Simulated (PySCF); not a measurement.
# triplet H2O2Zn at ADC(2)/6-31G(d,p) (Cartesian functions, max memory mb 1860, root kind ea)

Wanted: attachment energies of triplet H2O2Zn. The job is set up through a Python script.

Program for the calculation: PySCF 2.14.0.

## (1) The structure to begin with

H2O2Zn: 5 atoms, total charge 0, spin state triplet. As SMILES of the parent species, `[OH][Zn][OH]`. The shape comes from GFN2-xTB, which is rough for such elements, and wasn't checked as a minimum. That shape belongs to the parent species and isn't relaxed for this state.

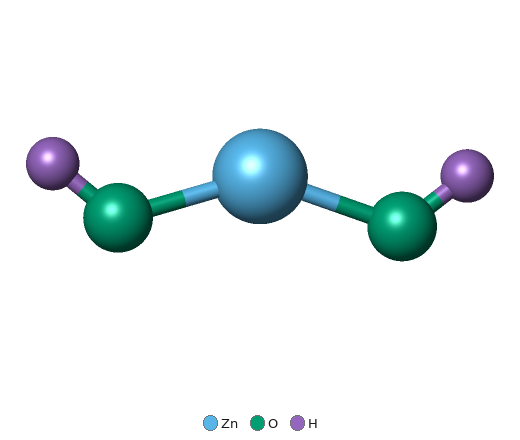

The structure, seen from a chosen angle (zinc blue, oxygen teal, hydrogen purple).

## (2) Attachment energies at ADC(2)/6-31G(d,p) (Cartesian functions, max memory mb 1860, root kind ea)

run.py

```python
from pyscf import gto, scf, adc

mol = gto.M(
    atom='''
Zn
O 1 1.706873
H 2 0.954912 1 123.47325
O 1 1.706074 2 144.48668 3 -179.67651
H 4 0.955095 1 123.74481 2 -179.96726
''',
    spin=2,
    verbose=4,
    cart=True,
    basis='6-31g**',
    max_memory=1860,
)

mf = scf.UHF(mol)
mf.kernel()
if not mf.converged:
    mf = mf.newton().run(mf.mo_coeff, mf.mo_occ)

myadc = adc.ADC(mf)
myadc.method = 'adc(2)'

myadc.method_type = 'ea'
e, vec, osc, x = myadc.kernel(nroots=2)
myadc.analyze()
roots = e * 27.211386
print('root  energy (eV)  strength')
for i, (w, f) in enumerate(zip(roots, osc), 1):
    print('%3d %10.4f %10.5f' % (i, w, f))
```

The run is started by

```console
$ OMP_NUM_THREADS=1 python run.py
```

The program printed:

```text
PySCF version 2.14.0

[... 41 lines left out ...]
WARN: HOMO -0.0772462881833107 >= LUMO -0.459611733467488
[... 62 lines left out ...]
converged SCF energy = -1928.21863041094  <S^2> = 2.1038404  2S+1 = 3.0684461
[... 24 lines left out ...]
adc(2) root 0  |  Energy (Eh) =  -0.1443835034  |  Energy (eV) =  -3.92887525  |  Spec. factor = 0.89312546  |  conv = True
adc(2) root 1  |  Energy (Eh) =   0.0724210478  |  Energy (eV) =   1.97067709  |  Spec. factor = 0.97859970  |  conv = True
[... 10 lines left out ...]
adc(2) | root 0 | Energy (eV) =  -3.92887525 | norm(1p)  = 0.9270 | norm(1h2p) = 0.0730
[... 7 lines left out ...]
adc(2) | root 1 | Energy (eV) =   1.97067709 | norm(1p)  = 0.9841 | norm(1h2p) = 0.0159

1p(alpha) block:
     a     U(a)
------------------
    26    0.9915
***************************************************************************************

*************************************************************
            Spectroscopic factors analysis summary
*************************************************************
Print spectroscopic factors > 1.000000E-01

adc(2) | root 1 | Energy (eV) =   1.97067709 | alpha

     HF MO     Spec. Contribution     Orbital symmetry
-----------------------------------------------------------
      26          0.97691029                A

Partial spec. factor sum = 0.97691029
***********************************************************

adc(2) | root 0 | Energy (eV) =  -3.92887525 | beta

     HF MO     Spec. Contribution     Orbital symmetry
-----------------------------------------------------------
      24          0.88672625                A

Partial spec. factor sum = 0.88672625
***********************************************************

root  energy (eV)  strength
  1    -3.9289    0.89313
  2     1.9707    0.97860
```

Run time: 11 s. Hardware: 1 thread of Arm Neoverse V1, shared host; peak memory 0.83 GiB.

## (3) Outcome

At ADC(2)/6-31G** (Cartesian functions, max memory mb 1860, root kind ea):

| quantity | value |
| --- | --- |
| dipole moment (Hartree–Fock density) | 0.67 D |
| HOMO energy (Hartree–Fock orbitals) (highest over α and β) | -5.18 eV |
| LUMO energy (Hartree–Fock orbitals) (lowest over α and β) | -2.23 eV |
| correlation energy | -768.8 mEh |
| ⟨S²⟩ | 2.104 |
| lowest attachment energy, E(N+1) − E(N) | -3.93 eV |

⟨S²⟩ is 2.10 where a pure triplet has 2.00: the reference is spin-contaminated.
